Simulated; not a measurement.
# linear Mg chain under tension and compression

Aim: how do moment and conductance of the linear Mg chain follow its length?

Program: an electronic-structure code. Level of theory: DFT PBE, plane waves, PAW; relaxation of a chain's period, in the first sound run; inputs show where later runs differ. Results are calculated unless marked as measured.

## 1. The starting structure

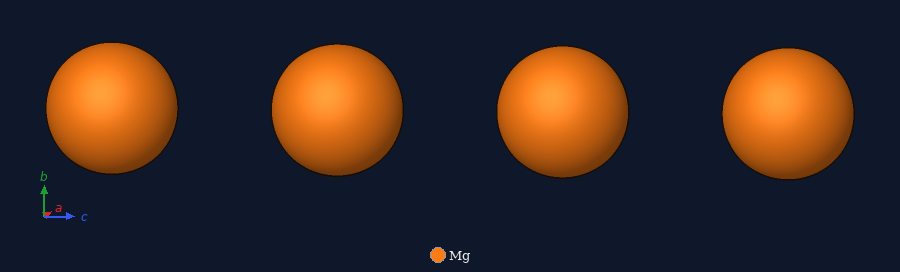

The cell as given, from the side, with the c axis across the page (magnesium orange). 1×1×3 cells are drawn. Some periodic images of atoms are drawn too.

The cell holds 1 atom: 1 Mg. Cell: a = 7.500 Å, b = 7.500 Å, c = 2.623 Å, α = 90.0°, β = 90.0°, γ = 90.0°. Vacuum lies along a and b. The structure's axis is c.

## 2. The relaxed wire

Band widths follow the bond lengths, so the chain is relaxed first. The atoms and the third cell vector are free; the box across stays fixed as vacuum. Moments are seeded so that a magnetic state can form if it lies lower. A Fermi-Dirac smearing is set since the result may be a metal. The pressure printed is a third of the stress's trace over the whole box, vacuum included; only the stress along the axis is relaxed.

Contents of input.yaml:

```yaml
crystal:
  lattice:
    - [7.5, 0.0, 0.0]
    - [0.0, 7.5, 0.0]
    - [0.0, 0.0, 2.6226]
  atoms:
    - { symbol: Mg, position: [0.5, 0.5, 0.0], spin: 0.5 }
magnetization:
  spin_polarized: true
kpoints:
  mp_grid: { grid: [1, 1, 31] }
scf:
  occupations: { method: fermi_dirac, width: 0.05 }
hamiltonian:
  xc: pbe
relax:
  cell: { fix: [a, b, alpha, beta, gamma] }
  max_steps: 60
```

Command:

```bash
dft run input.yaml --threads 4 --pin off --max-ram 8192MiB --backend cpu --events-out ev --progress --plain --runs-dir out
```

Numbers of over 12 decimals in the logs are rounded to 6 here.

The log of the run:

```text
Engine: dft, aarch64-unknown-linux-gnu
Pseudopotentials: kind: paw
Pseudopotential: Mg, paw, valence charge 10, recommended cutoff 420 eV (normal), Mg.paw
Functional definition: PBE
  parameter kappa = 0.804
  parameter beta = 0.066725
  exchange = pbe_x(kappa = kappa, mu = beta*pi^2/3)
  correlation = pbe_c(beta = beta)
Crystal: 1 atoms, lattice volume = 147.521 Å³
Basis set: ecut = 420 eV, 2913 PW (Γ), exchange–correlation on 108×108×36 points (8 copies of the dense FFT grid, shifted against one another)
Bands: 10, of which v1, the nominal top of the filled ones, is band 5 counted from 1 (4 counted from 0)
Symmetry: 16 space group operations
Space group: P4/mmm (ITA 123), of the structure as read, at distance tolerance 5.3e-5 Å
Magnetic group: BNS 123.339 (UNI 999), of the structure as read, at distance tolerance 5.3e-5 Å
k-points: 16 of 31
Non-local potential: Mg, projectors of the file, l = 0: 3, l = 1: 2, l = 2: 1
PAW form: soft (Blöchl's): semilocal exchange-correlation on the pseudo side does not see the compensation charge
PAW one-centre angular grid: Mg, 110 points (default); XC on 64 Gauss nodes
Initial density: superposition of atomic densities (neutral atoms: chi_scale 0, normalization atom)
Starting moments: Σ|m| = 0.5 μB on 1 of 1 site
Initial wavefunctions: pseudopotential atomic-orbital guess
Functional: x = pbe(κ = 0.804, μ = 0.219515), c = pbe(β = 0.066725)
iter 1 solved again at ethr=3.06e-3 eV; its pass at ethr=3.10e-3 eV (dr2=3.06e-1 eV) is discarded
SCF iter   1: F=—  HF=-1922.291165 eV  |F-HF|=—  |Δ(HF+E_count)|=         —  Δρ=2.02e-2 (↑2.02e-2 ↓1.99e-2)  dr2=3.18e-1  dr2_m=5.05e-1  M=0.099 μB ∫|m|=0.100 μB  β_m=0.30  ethr=3.06e-3  ⟨swp⟩=1.0  Hψ=2850  notcnv=0
preconditioner: auto → none  [insulator: Δε(μ)=0.123 eV  Ē_g=5.987 eV  σ=0.050 eV  W_gap=0.53  n_scr=12 (ndim 8)  ℏωp=4.3 eV  f_vac=0.593  D(μ)=1.40/eV (n_scr^D=8)  ε∞_Penn≈1.5]
SCF iter   2: F=—  HF=-1922.296303 eV  |F-HF|=—  |Δ(HF+E_count)|=   5.14e-3  Δρ=1.43e-2 (↑1.43e-2 ↓1.38e-2)  dr2=9.57e-2  dr2_m=2.53e-1  M=0.105 μB ∫|m|=0.105 μB  β_m=0.30  ethr=3.06e-3  ⟨swp⟩=1.7  Hψ=385  notcnv=0
SCF iter   3: F=—  HF=-1922.308030 eV  |F-HF|=—  |Δ(HF+E_count)|=   1.17e-2  Δρ=9.91e-3 (↑9.91e-3 ↓9.46e-3)  dr2=3.07e-3  dr2_m=1.26e-1  M=0.118 μB ∫|m|=0.118 μB  β_m=0.30  ethr=9.57e-4  ⟨swp⟩=2.1  Hψ=513  notcnv=0
SCF iter   4: F=—  HF=-1922.320111 eV  |F-HF|=—  |Δ(HF+E_count)|=   1.21e-2  Δρ=6.95e-3 (↑6.76e-3 ↓6.95e-3)  dr2=3.43e-4  dr2_m=6.35e-2  M=0.114 μB ∫|m|=0.114 μB  β_m=0.30  ethr=3.07e-5  ⟨swp⟩=2.5  Hψ=512  notcnv=0
SCF iter   5: F=—  HF=-1922.325970 eV  |F-HF|=—  |Δ(HF+E_count)|=   5.86e-3  Δρ=4.90e-3 (↑4.79e-3 ↓4.90e-3)  dr2=1.61e-5  dr2_m=3.18e-2  M=0.117 μB ∫|m|=0.117 μB  β_m=0.30  ethr=3.43e-6  ⟨swp⟩=2.0  Hψ=440  notcnv=0
SCF iter   6: F=—  HF=-1922.328968 eV  |F-HF|=—  |Δ(HF+E_count)|=   3.00e-3  Δρ=3.44e-3 (↑3.44e-3 ↓3.43e-3)  dr2=5.86e-7  dr2_m=1.59e-2  M=0.119 μB ∫|m|=0.119 μB  β_m=0.30  ethr=1.61e-7  ⟨swp⟩=2.0  Hψ=489  notcnv=0
Mixer restart at iter 6: flushing history
spin-set hold released at iteration 6 (site moments contracting): the magnetisation degrees of freedom join the quasi-Newton model from the next iteration; the mixer history was flushed
SCF iter   7: F=—  HF=-1922.330501 eV  |F-HF|=—  |Δ(HF+E_count)|=   1.53e-3  Δρ=2.43e-3 (↑2.43e-3 ↓2.43e-3)  dr2=4.38e-7  dr2_m=7.99e-3  M=0.122 μB ∫|m|=0.122 μB  β_m=0.65  ethr=5.86e-9  ⟨swp⟩=3.0  Hψ=538  notcnv=0
SCF iter   8: F=—  HF=-1922.332197 eV  |F-HF|=—  |Δ(HF+E_count)|=   1.70e-3  Δρ=5.87e-5 (↑5.87e-5 ↓5.07e-5)  dr2=8.68e-7  dr2_m=4.00e-6  M=0.132 μB ∫|m|=0.132 μB  β_m=0.82  ethr=4.38e-9  ⟨swp⟩=4.9  Hψ=720  notcnv=0
SCF iter   9: F=—  HF=-1922.332222 eV  |F-HF|=—  |Δ(HF+E_count)|=   2.48e-5  Δρ=3.75e-5 (↑3.75e-5 ↓3.28e-5)  dr2=4.17e-7  dr2_m=1.64e-6  M=0.136 μB ∫|m|=0.136 μB  β_m=0.91  ethr=4.38e-9  ⟨swp⟩=3.4  Hψ=530  notcnv=0
SCF iter  10: F=—  HF=-1922.332250 eV  |F-HF|=—  |Δ(HF+E_count)|=   2.78e-5  Δρ=1.63e-5 (↑1.63e-5 ↓1.58e-5)  dr2=2.70e-7  dr2_m=3.25e-7  M=0.141 μB ∫|m|=0.141 μB  β_m=0.96  ethr=4.17e-9  ⟨swp⟩=3.8  Hψ=547  notcnv=0
SCF iter  11: F=—  HF=-1922.332256 eV  |F-HF|=—  |Δ(HF+E_count)|=   6.05e-6  Δρ=5.49e-6 (↑5.49e-6 ↓2.49e-6)  dr2=6.00e-8  dr2_m=1.85e-8  M=0.145 μB ∫|m|=0.145 μB  β_m=0.88  ethr=1.00e-9  ⟨swp⟩=3.0  Hψ=1214  notcnv=0
SCF iter  12: F=—  HF=-1922.332256 eV  |F-HF|=—  |Δ(HF+E_count)|=   5.53e-8  Δρ=2.99e-6 (↑1.99e-6 ↓2.99e-6)  dr2=6.89e-9  dr2_m=8.04e-9  M=0.145 μB ∫|m|=0.145 μB  β_m=0.94  ethr=6.00e-10  ⟨swp⟩=4.5  Hψ=840  notcnv=0
SCF iter  13: F=—  HF=-1922.332256 eV  |F-HF|=—  |Δ(HF+E_count)|=   5.40e-8  Δρ=1.14e-6 (↑8.52e-7 ↓1.14e-6)  dr2=8.67e-10  dr2_m=1.28e-9  M=0.145 μB ∫|m|=0.145 μB  β_m=0.87  ethr=6.89e-11  ⟨swp⟩=3.8  Hψ=742  notcnv=0
SCF iter  14: F=—  HF=-1922.332256 eV  |F-HF|=—  |Δ(HF+E_count)|=   1.30e-8  Δρ=2.31e-7 (↑2.29e-7 ↓2.31e-7)  dr2=3.48e-13  dr2_m=7.16e-11  M=0.145 μB ∫|m|=0.145 μB  β_m=0.93  ethr=8.67e-12  ⟨swp⟩=3.4  Hψ=670  notcnv=0
SCF iter  15: F=-1922.332256 eV  HF=-1922.332256 eV  |F-HF|=4.77e-12  |Δ(HF+E_count)|=   1.18e-9  Δρ=3.22e-8 (↑2.64e-8 ↓3.22e-8)  dr2=5.03e-13  dr2_m=1.11e-12  M=0.145 μB ∫|m|=0.145 μB  ethr=1.00e-12  ⟨swp⟩=2.8  Hψ=642  notcnv=0
SCF 1 converged in 15 iterations: F = -1922.332256 eV  dr2 = 5.03e-13
  greatest PAW one-centre occupation: 1.000 electrons in one spin orbital (limit 2), on the Mg atom at site 0 (counted from 0), in its partial waves of l = 0
relax step   1: F+E_penalty+E_count = -1922.33225633 eV  Δ(F+E_penalty+E_count) = +0.000e0 eV  max|allowed force component| = 0.000e0 eV/Å  Δτ_max = 0.0000 Å  P = +1.254 GPa  Ω = 147.521 Å³  fix = [a, b, alpha, beta, gamma]  reactions: a -0.127, b -0.127 GPa  (15 SCF iters, dr2 threshold 1.00e-7 eV, accepted)
Crystal: 1 atoms, lattice volume = 154.713 Å³
Basis set: ecut = 420 eV, 3089 PW (Γ), exchange–correlation on 108×108×36 points (8 copies of the dense FFT grid, shifted against one another)
Initial density: handed on by an earlier stage of this run
Starting moments: Σ|m| = 0.5 μB on 1 of 1 site; this step starts from the density that it was given
Initial wavefunctions: those handed on with the density
iter 1 solved again at ethr=1.24e-6 eV; its pass at ethr=3.10e-3 eV (dr2=1.24e-4 eV) is discarded
SCF iter   1: F=—  HF=-1922.475389 eV  |F-HF|=—  |Δ(HF+E_count)|=         —  Δρ=8.98e-4 (↑8.98e-4 ↓7.70e-4)  dr2=1.17e-4  dr2_m=9.63e-4  M=0.105 μB ∫|m|=0.106 μB  β_m=0.30  ethr=1.24e-6  ⟨swp⟩=2.0  Hψ=2736  notcnv=0
[...]
relax step   4: F+E_penalty+E_count = -1922.60947206 eV  Δ(F+E_penalty+E_count) = -4.145e-2 eV  max|allowed force component| = 0.000e0 eV/Å  Δτ_max = 0.0000 Å  P = -0.019 GPa  Ω = 169.281 Å³  energy of the carried Pulay correction = -4.738e-5 eV  fix = [a, b, alpha, beta, gamma]  reactions: a -0.245, b -0.245 GPa  (8 SCF iters, dr2 threshold 1.00e-7 eV, accepted)
[...]
relax step   5: F+E_penalty+E_count = -1922.61496544 eV  Δ(F+E_penalty+E_count) = -5.493e-3 eV  max|allowed force component| = 0.000e0 eV/Å  Δτ_max = 0.0000 Å  P = -0.142 GPa  Ω = 172.858 Å³  energy of the carried Pulay correction = -5.425e-5 eV  fix = [a, b, alpha, beta, gamma]  reactions: a -0.249, b -0.249 GPa  (8 SCF iters, dr2 threshold 1.00e-7 eV, accepted)
[...]
relax step   6: F+E_penalty+E_count = -1922.61514824 eV  Δ(F+E_penalty+E_count) = -1.828e-4 eV  max|allowed force component| = 0.000e0 eV/Å  Δτ_max = 0.0000 Å  P = -0.164 GPa  Ω = 173.618 Å³  energy of the carried Pulay correction = -5.568e-5 eV  fix = [a, b, alpha, beta, gamma]  reactions: a -0.249, b -0.249 GPa  (6 SCF iters, dr2 threshold 1.31e-8 eV, accepted)
[...]
relax step   7: F+E_penalty+E_count = -1922.61692573 eV  Δ(F+E_penalty+E_count) = -1.777e-3 eV  max|allowed force component| = 0.000e0 eV/Å  Δτ_max = 0.0000 Å  P = -0.145 GPa  Ω = 173.618 Å³  fix = [a, b, alpha, beta, gamma]  reactions: a -0.244, b -0.244 GPa  stress off target by 5.34e-2 GPa on what of the cell is left free  SCF on the basis re-selected at this cell (its energy is not comparable with the rows above)  (10 SCF iters)
[...]
relax step   8: F+E_penalty+E_count = -1922.61703614 eV  Δ(F+E_penalty+E_count) = -1.104e-4 eV  max|allowed force component| = 0.000e0 eV/Å  Δτ_max = 0.0000 Å  P = -0.160 GPa  Ω = 174.194 Å³  energy of the carried Pulay correction = -1.149e-6 eV  fix = [a, b, alpha, beta, gamma]  reactions: a -0.245, b -0.245 GPa  (6 SCF iters, dr2 threshold 7.12e-9 eV, accepted)
iter 1 solved again at ethr=6.17e-7 eV; its pass at ethr=3.10e-3 eV (dr2=6.17e-5 eV) is discarded
SCF iter   1: F=—  HF=-1922.616943 eV  |F-HF|=—  |Δ(HF+E_count)|=         —  Δρ=4.38e-6 (↑4.37e-6 ↓4.38e-6)  dr2=3.60e-8  dr2_m=3.23e-12  M=-0.000 μB ∫|m|=0.000 μB  β_m=0.30  ethr=6.17e-7  ⟨swp⟩=2.9  Hψ=3116  notcnv=0
eigensolver tolerance schedule: the retry pair's looser diagonalisation over-reported the residual by 1715.00 of it (diagonalisation noise at 0.52 of the residual, at the tolerance the schedule requests for it); recorded, not acted on — ethr = c·dr2/N_el stays at c = 1.0e-1
preconditioner: auto → none  [insulator: Δε(μ)=0.572 eV  Ē_g=5.112 eV  σ=0.050 eV  W_gap=0.99  n_scr=12 (ndim 8)  ℏωp=4.0 eV  f_vac=0.614  D(μ)=0.03/eV (n_scr^D=0)  ε∞_Penn≈1.6]
SCF iter   2: F=—  HF=-1922.616981 eV  |F-HF|=—  |Δ(HF+E_count)|=   3.80e-5  Δρ=3.03e-6 (↑3.03e-6 ↓3.03e-6)  dr2=3.68e-9  dr2_m=2.31e-12  M=-0.000 μB ∫|m|=0.000 μB  β_m=0.35  ethr=3.60e-10  ⟨swp⟩=3.6  Hψ=528  notcnv=0
SCF iter   3: F=—  HF=-1922.617009 eV  |F-HF|=—  |Δ(HF+E_count)|=   2.81e-5  Δρ=1.69e-6 (↑1.69e-6 ↓1.69e-6)  dr2=3.12e-9  dr2_m=1.35e-12  M=-0.000 μB ∫|m|=0.000 μB  β_m=0.68  ethr=3.68e-11  ⟨swp⟩=3.6  Hψ=438  notcnv=0
SCF iter   4: F=—  HF=-1922.617032 eV  |F-HF|=—  |Δ(HF+E_count)|=   2.29e-5  Δρ=6.11e-7 (↑6.11e-7 ↓6.03e-7)  dr2=3.33e-9  dr2_m=5.56e-13  M=-0.000 μB ∫|m|=0.000 μB  β_m=0.84  ethr=3.12e-11  ⟨swp⟩=3.6  Hψ=440  notcnv=0
SCF iter   5: F=—  HF=-1922.617037 eV  |F-HF|=—  |Δ(HF+E_count)|=   4.51e-6  Δρ=1.61e-7 (↑1.61e-7 ↓1.53e-7)  dr2=7.10e-10  dr2_m=1.57e-13  M=-0.000 μB ∫|m|=0.000 μB  β_m=0.84  ethr=3.12e-11  ⟨swp⟩=3.0  Hψ=402  notcnv=0
SCF iter   6: F=—  HF=-1922.617037 eV  |F-HF|=—  |Δ(HF+E_count)|=   3.70e-7  Δρ=6.61e-8 (↑6.61e-8 ↓6.23e-8)  dr2=9.27e-11  dr2_m=4.11e-14  M=-0.000 μB ∫|m|=0.000 μB  β_m=0.83  ethr=7.10e-12  ⟨swp⟩=3.0  Hψ=404  notcnv=0
SCF iter   7: F=-1922.617037 eV  HF=-1922.617037 eV  |F-HF|=1.55e-10  |Δ(HF+E_count)|=   4.04e-9  Δρ=2.13e-8 (↑2.13e-8 ↓1.97e-8)  dr2=4.70e-12  dr2_m=1.11e-14  M=-0.000 μB ∫|m|=0.000 μB  ethr=1.00e-12  ⟨swp⟩=4.0  Hψ=1201  notcnv=0
the starting moments were not kept: the SCF closed with an absolute magnetisation of 3.3e-7 μB, where they sum to 0.5 μB in size (1 site). That is at most 0.1 of that sum. Measured as dr2_m measures the in/out step, that magnetisation stands 1.0e-14 eV from none, at or under the dr2_threshold of 1.0e-11 eV: it is no larger than a step whose dr2_m would equal this threshold.
SCF 9 converged in 7 iterations: F = -1922.617037 eV  dr2 = 4.70e-12
relax step   9: F+E_penalty+E_count = -1922.61703700 eV  Δ(F+E_penalty+E_count) = -8.592e-7 eV  max|allowed force component| = 0.000e0 eV/Å  Δτ_max = 0.0000 Å  P = -0.160 GPa  Ω = 174.194 Å³  fix = [a, b, alpha, beta, gamma]  reactions: a -0.245, b -0.245 GPa  stress off target by 9.02e-3 GPa on what of the cell is left free  SCF on the basis re-selected at this cell (its energy is not comparable with the rows above)  (7 SCF iters)
basis re-selected at this cell: Δ(F+E_penalty+E_count) = -8.592e-7 eV, ΔP = -0.000 GPa vs the last step (what re-selecting the basis moved, of the pressure what is left beyond the Pulay correction that the steps carried, after the strain that the cell walked since its last selection, with what the two solves' SCF thresholds leave and, on support functions, any second-order correction that the steps lacked; it is no measure of the basis error at this ecutwfc). This SCF's stress stands 9.02e-3 GPa from its target on what of the cell is left free (relax.cell.stress_tol is 5.00e-2 GPa) and its largest allowed force component is 0.00e0 eV/Å (relax.f_tol is 1.00e-2 eV/Å): [rest of the remark cut]
SCF converged after 7 iterations
Magnetization: -0.0000 μB (5.0000 up, 5.0000 down)
Absolute magnetization: 0.0000 μB (∫|ρ↑−ρ↓|, with the PAW one-centre terms)
Spin contamination: 0.0000 ħ² per cell (⟨S²⟩ above its minimum at these occupations)
Per-site moments (μB) at R_I (Å): [(8.246511441164619e-9, 1.277426)]
Free energy (F): -1922.617037 eV
Harris-Foulkes:  -1922.617037 eV  (|F-HF|=1.55e-10)
Internal energy: -1922.616504 eV  (E = F + TS)
E sigma→0 (E₀):  -1922.616770 eV
Entropy (-TS):   -0.000533 eV (-0.533 meV/atom)
Fermi energy:    -1.097045 eV
--- Per-component energies (eV) ---
  E_band       = -434.437063
  E_kinetic    = 72.902792
  E_local      = -2500.907164  (includes V_loc(G=0)·N_el)
  E_nonlocal   = 96.771176
  E_hartree    = 980.405956
  E_xc         = -26.440075
  E_vxc        = -33.985806  (∫ρ·V_xc dr)
  E_paw        = -293.360710  (= ΣΔE_a)
  E_vpaw       = -30.029906  (= ΣTr[D̂ρ^β])
  E_aug_tail   = -0.000003  (compensation charges beyond the density's cutoff)
  E_ewald      = -251.988475
  E_smearing   = -0.000533  (= −TS)
  E_closure    = -0.000000  (closes the sum)
  Σ components = -1922.617037   (vs F -1922.617037, Δ=0.00e0)
--- Forces (eV/Å), atoms counted from 1 ---
  atom   1  Mg     0.00000000     0.00000000     0.00000000
  max |Σ_I F_I| component: 1.01e-28 eV/Å
--- Stress (GPa, compression-positive) ---
       -0.244600       0.000000       0.000000
        0.000000      -0.244600       0.000000
        0.000000       0.000000       0.009021
  P = ⅓ Tr σ = -0.1601 GPa (-1.601 kbar)
--- Relaxed structure (7 steps of the walk, 7 accepted, 2 SCFs on fresh bases) ---
  F+E_penalty+E_count = -1922.61703700 eV   max|allowed force component| = 0.000e0 eV/Å   (the final SCF, on the basis selected at the relaxed cell)
  cell:  # Å, volume = 174.1944 Å³
    - [7.5, 0.0, 0.0]
    - [0.0, 7.5, 0.0]
    - [0.0, 0.0, 3.096789]
  atoms:
    - { symbol: Mg, position: [0.5, 0.5, 0.0] }
```

Elapsed: 11 s, on 4 threads of Arm Neoverse V1, shared host; peak memory 0.39 GiB; 40 s of CPU time.

The steps of the relaxation:

```
step  energy less that of the first step (eV)  largest force component (eV/Å)  pressure (GPa)  volume (Å³)
   1                                   0.0000                          0.0000            1.25       147.52
   2                                  -0.1461                          0.0000            0.74       154.71
   3                                  -0.2358                          0.0000            0.32       161.90
   4                                  -0.2772                          0.0000           -0.02       169.28
   5                                  -0.2827                          0.0000           -0.14       172.86
   6                                  -0.2829                          0.0000           -0.16       173.62
  7*                                  -0.2847                          0.0000           -0.15       173.62
   8                                  -0.2848                          0.0000           -0.16       174.19
  9*                                  -0.2848                          0.0000           -0.16       174.19
```

Relaxation steps marked * repeat the geometry before them on a plane-wave basis chosen anew for their cell, so energy and pressure can jump there.

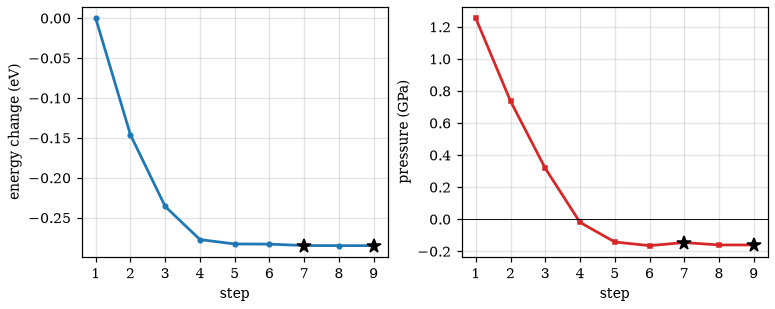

Energy and pressure along the relaxation. Stars mark steps on a basis chosen anew.

```csv
cell as run,before,after,change
c (Å),2.623,3.097,+18.1 %
```

The relaxed structure:

```
Mg
1.0
     7.50000    0.00000    0.00000
     0.00000    7.50000    0.00000
     0.00000    0.00000    3.09679
Mg
1
Direct
  0.50000 0.50000 0.00000
```

Numbers from this step:

```
energy at zero smearing    : -1922.6168 eV
cell length along the wire : 3.097 Å
```

The cell's length comes to 3.097 Å with no moment. That is +18 % against the start, more than a small adjustment.

The cell grew by 18.1 % in its periodic edges.

(Part 1 of 3 ends here.)

[Logs are printed without paths, hosts, clocks, repeated set-up lines and the standing remarks that a program may print on its own settings, such as how far it seeks lower states.]

[Hosts, paths, dates, database ids (printed as entryN), source tags and the programs' standing remarks are cut or masked in the printed files.]
